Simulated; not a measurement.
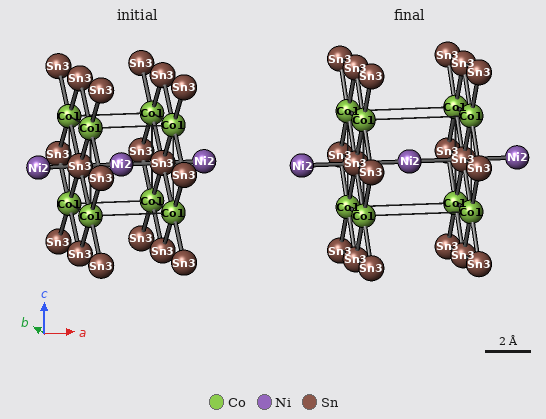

The structure of solid CoNiSn (a generated structure, set up in Pmmm) (coarse preliminary run) before (left) and after (right) a relaxation, at one scale.

The picture is a ball-and-stick view of the cell of the calculation, seen slightly off an axis.

Theory: DFT PBE, scalar-relativistic, plane waves, PAW.

Input file:
```yaml
crystal:
  lattice:
    - [3.81115011, 0.0, 0.0]
    - [0.0, 3.81256706, 0.0]
    - [0.0, 0.0, 3.94705514]
  atoms:
    - { symbol: Co, position: [0.0, 0.0, 0.0], spin: 3.0 }
    - { symbol: Ni, position: [0.5, 0.5, 0.5], spin: 2.0 }
    - { symbol: Sn, position: [0.0, 0.5, 0.5] }
basis:
  ecutwfc: 420
kpoints:
  mp_grid: { grid: [4, 4, 4] }
hamiltonian:
  xc: pbe
scf:
  occupations: { method: gaussian, width: 0.1 }
  lower_state_search: "off"
output:
  forces: true
  stress: true
  eigenvalues: true
  populations: true
magnetization:
  spin_polarized: true
relax:
  adjacent_minimum: "off"
  f_tol: 0.04
  max_steps: 70
  cell: { stress_tol: 0.4 }
```

Run as
```bash
dft run input.yaml --threads 4 --pin off --max-ram 8192MiB --backend cpu --events-out ev --progress --plain --runs-dir out
```

Q: Summarise the run.

A: No atom moves by more than 0.005 Å relative to the cell. Cell: a 3.811 → 4.951 Å (+29.9 %), b 3.813 → 2.791 Å (−26.8 %), c 3.947 → 4.319 Å (+9.4 %). Volume +4.1 %. Some distances before and after: Sn3–Sn3 3.813 → 2.791 Å, Ni2–Ni2 3.813 → 2.791 Å, Co1–Co1 3.813 → 2.791 Å, Ni2–Sn3 1.906 → 2.475 Å. Bond angles that change, for instance: Co1–Sn3–Co1 92.0° → 114.3°, Sn3–Co1–Sn3 88.0° → 65.7°, Co1–Sn3–Co1 88.0° → 65.7°. The space group stays Pmmm (No. 47). After 12 accepted moves (14 points after the start) the energy has fallen by 1982 meV per atom. All forces vanish by symmetry, so only the cell relaxes. The pressure goes from 41.67 to 0.03 GPa. At 2 points the geometry stayed and the basis and grid were re-selected for the new cell (energy shift of 63.4 meV per atom at most each time). The program noted that the starting moments weren't kept. The run may lie on a higher electronic state than the lowest, so the end point isn't shown to be the ground-state structure.

Limits of the set-up: the k-point mesh is coarse for a cell with partly filled bands.

The PBE cell relaxation behind this (3 atoms in its input) needed 5.2 min on 4 threads of AMD EPYC (Zen 3), with a peak memory of 0.63 GiB. The host was shared, and the program was a development build.
